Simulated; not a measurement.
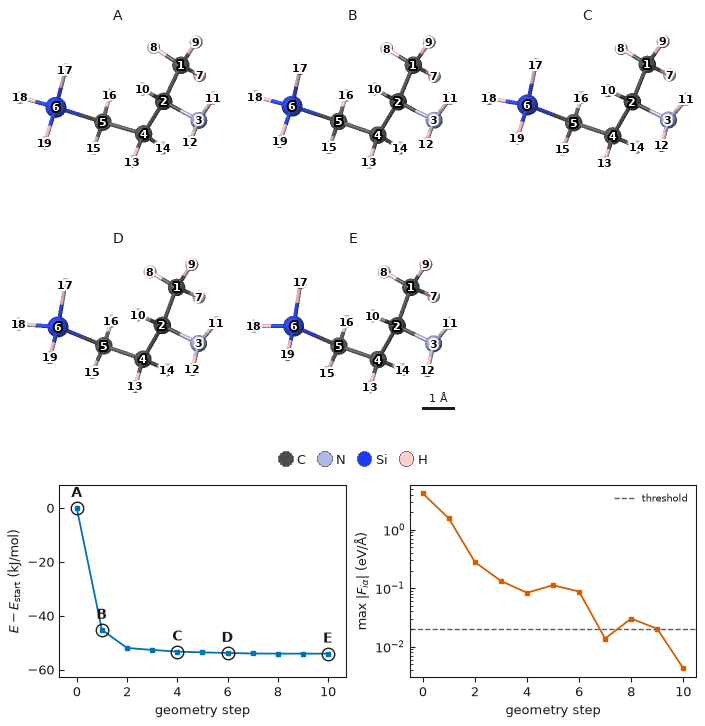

Frames of a relaxation of C$_{4}$H$_{13}$NSi, marked on the history of the run. A ball-and-stick model, seen at a tilt.

The run was meant to prepare an end point of a later path (hydrogen shift) calculation, from a guessed geometry; whether the relaxed structure still is that end point isn't judged here.

Method: RKS PBE-D4/6-31G. Settings: no spin polarisation; force threshold 0.02 eV/Å; at most 50 steps.

Question: Describe the path.

Answer: The atom that moves furthest after the best rigid fit is H19 (0.55 Å). Largest moves by element: H 0.55 Å, C 0.18 Å, Si 0.16 Å, N 0.03 Å. Among the contacts that change: C2–C4 1.481 → 1.544 Å, C4–H13 1.166 → 1.109 Å, C1–H8 1.158 → 1.103 Å, C4–H14 1.053 → 1.107 Å. Among the angles between lasting bonds that change: H11–N3–H12 102.3° → 111.7°, C2–C4–H14 115.1° → 107.4°, C5–C4–H13 101.4° → 108.9°. The energy falls by 54.0 kJ/mol in 10 geometry steps. The largest force component goes from 4.2 to 0.0043 eV/Å. The forces were under the threshold at step 7 (counted from 0), but the run went on from there. From step 0 to 1: H10 moves most (0.13 Å), energy −45.2 kJ/mol. From step 1 to 4: H17 moves most (0.18 Å), energy −8.07 kJ/mol. From step 4 to 6: H atoms move most (0.16 Å), energy −0.51 kJ/mol. From step 6 to 10: H19 moves most (0.15 Å), energy −0.26 kJ/mol.

```json
{"step": "0", "E − E(0), kJ/mol": "0.00", "largest force component, eV/Å": "4.1819"}
{"step": "1", "E − E(0), kJ/mol": "-45.20", "largest force component, eV/Å": "1.5669"}
{"step": "2", "E − E(0), kJ/mol": "-51.91", "largest force component, eV/Å": "0.2809"}
{"step": "3", "E − E(0), kJ/mol": "-52.64", "largest force component, eV/Å": "0.1332"}
{"step": "4", "E − E(0), kJ/mol": "-53.27", "largest force component, eV/Å": "0.0838"}
{"step": "5", "E − E(0), kJ/mol": "-53.54", "largest force component, eV/Å": "0.1126"}
{"step": "6", "E − E(0), kJ/mol": "-53.78", "largest force component, eV/Å": "0.0879"}
{"step": "7", "E − E(0), kJ/mol": "-53.96", "largest force component, eV/Å": "0.0138"}
{"step": "8", "E − E(0), kJ/mol": "-54.02", "largest force component, eV/Å": "0.0302"}
{"step": "9", "E − E(0), kJ/mol": "-54.03", "largest force component, eV/Å": "0.0203"}
{"step": "10", "E − E(0), kJ/mol": "-54.03", "largest force component, eV/Å": "0.0043"}
```

Limits of the set-up: the basis has no polarisation functions, which atoms past neon need.

Run time: the PBE-D4/6-31G relaxation behind this (19 atoms in its input) took 37 s of wall time on 2 threads of Intel Xeon at 2.8 GHz (Skylake/Cascade Lake), with a peak memory of 0.18 GiB. The command was `dft run input.yaml --threads 2 --pin off --max-ram 3072MiB --backend cpu --events-out ev --progress --plain --runs-dir out`. The host was shared, and the program was a development build.
